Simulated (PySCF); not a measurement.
Atomic calculation for Rb⁻

Rb⁻, configuration 1s2 2s2 2p6 3s2 3p6 3d10 4s2 4p6 5s2, multiplicity 1. Computed at this level: unrestricted r2SCAN, ANO-RCC-VTZP, spin-free X2C-1e, Gaussian nucleus (PySCF).

## Input file
```python
from pyscf import gto, scf, dft, mp, cc
import basis_set_exchange as bse
mol = gto.M(atom="Rb 0 0 0", charge=-1, spin=0, symmetry="D2h",
            basis=gto.basis.parse(bse.get_basis("ANO-RCC-VTZP", elements=["Rb"], fmt="nwchem")),
            nucmod="G")
mf = dft.UKS(mol, xc="R2SCAN").sfx2c1e()
mf.irrep_nelec = {'Ag': (7, 7), 'B1g': (1, 1), 'B2g': (1, 1), 'B3g': (1, 1), 'B1u': (3, 3), 'B2u': (3, 3), 'B3u': (3, 3)}
mf.kernel()
```

The script is an equivalent of what the driver set up; the driver started from orbitals of its own, so the log can be shorter than this script's would be, and it computed the properties (radii, ⟨L²⟩, response) afterwards. It held the occupations shell by shell, which the script's counts by irreducible representation don't always enforce.

Hardware: 1 CPU thread, shared host.

## Output (extracts)
```
damping factor = 0
level_shift factor = 0
DIIS = <class 'pyscf.scf.diis.CDIIS'>
diis_start_cycle = 1
diis_space = 10
diis_damp = 0
SCF conv_tol = 1e-09
SCF conv_tol_grad = None
number electrons alpha = 19  beta = 19
XC functionals = R2SCAN
    J. W. Furness, A. D. Kaplan, J. Ning, J. P. Perdew, and J. Sun.,  J. Phys. Chem. Lett. 11, 8208-8215 (2020)
    J. W. Furness, A. D. Kaplan, J. Ning, J. P. Perdew, and J. Sun.,  J. Phys. Chem. Lett. 11, 9248-9248 (2020)
    J. W. Furness, A. D. Kaplan, J. Ning, J. P. Perdew, and J. Sun.,  J. Phys. Chem. Lett. 11, 8208-8215 (2020)
    J. W. Furness, A. D. Kaplan, J. Ning, J. P. Perdew, and J. Sun.,  J. Phys. Chem. Lett. 11, 9248-9248 (2020)
cycle= 1 E= -2980.91405320132  delta_E= -0.00573  |g|= 0.0488  |ddm|= 0.0982
cycle= 2 E= -2980.91436467566  delta_E= -0.000311  |g|= 0.0181  |ddm|= 0.0274
cycle= 3 E= -2980.91440834278  delta_E= -4.37e-05  |g|= 0.00178  |ddm|= 0.0068
cycle= 4 E= -2980.91440939367  delta_E= -1.05e-06  |g|= 6.53e-05  |ddm|= 0.00154
cycle= 5 E= -2980.9144093988  delta_E= -5.13e-09  |g|= 1.1e-05  |ddm|= 0.000191
cycle= 6 E= -2980.91440939892  delta_E= -1.16e-10  |g|= 1.05e-07  |ddm|= 2.87e-05
converged SCF energy = -2980.91440939892  <S^2> = 0  2S+1 = 1
```

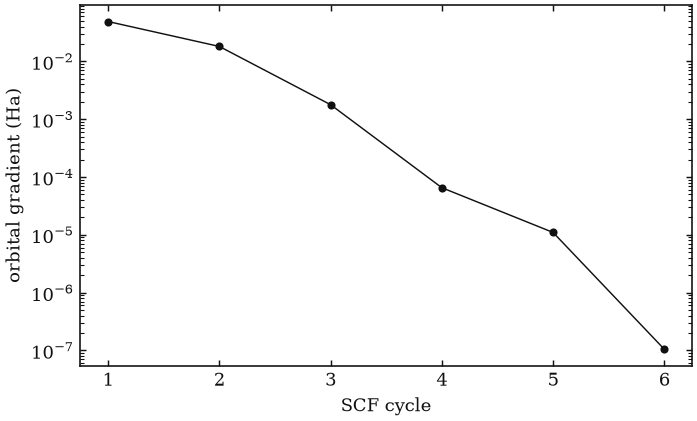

**Figure 1.** Convergence: orbital gradient against the SCF cycle. The residual falls at every step. It goes from 0.049 to 1.1×10⁻⁷ in 6 steps.

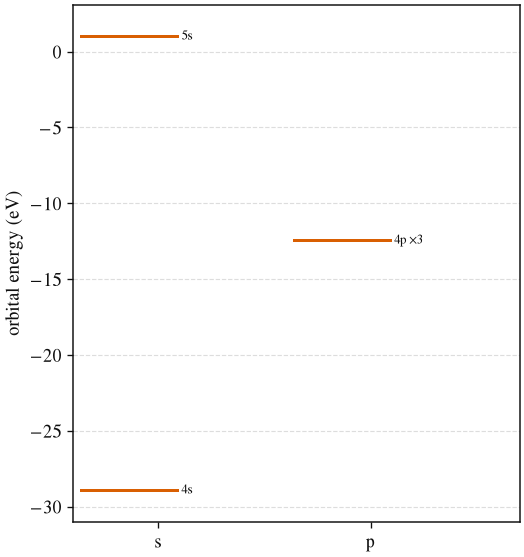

**Figure 2.** Orbital energies of the mean field, from the top down to −28.9 eV, by angular momentum; ×n counts the orbitals under one label. The highest filled orbital is 5s at 1.01 eV, the lowest empty one p at 1.98 eV. A filled level above zero isn't a property of the atom (see the remarks).

## Summary

- outcome: converged; a filled orbital lies above zero
- total energy: −2980.9144 hartree
- SCF iterations: 6
- CPU time: 1.3 s (integrals apart)

## Remarks

The highest filled orbital (5s, 1.01 eV) lies above zero. That is common for anions, where the functional's self-interaction leaves the outer electrons unbound; only the finite basis holds them, so such levels depend on it.
